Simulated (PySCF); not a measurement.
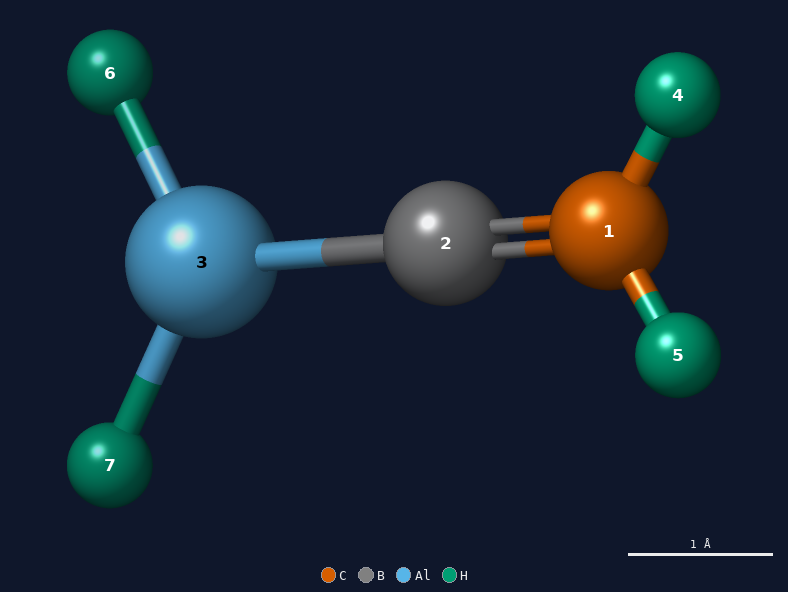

Computed geometry: PBE0-D4/def2-TZVP optimisation. No frequency run is at hand to confirm it as a minimum.

Estimate the angles B2–C1–H4, H4–C1–H5, C1–B2–Al3, B2–Al3–H6, H6–Al3–H7.

```
    angle  degrees
 B2–C1–H4    122.7
 H4–C1–H5    114.5
C1–B2–Al3    180.0
B2–Al3–H6    119.4
H6–Al3–H7    121.2
```

The PBE0-D4/def2-TZVP relaxation behind this (7 atoms in its input) needed 65 s of wall time on 2 threads of Arm Neoverse V1. The host was shared, so the time is rough.
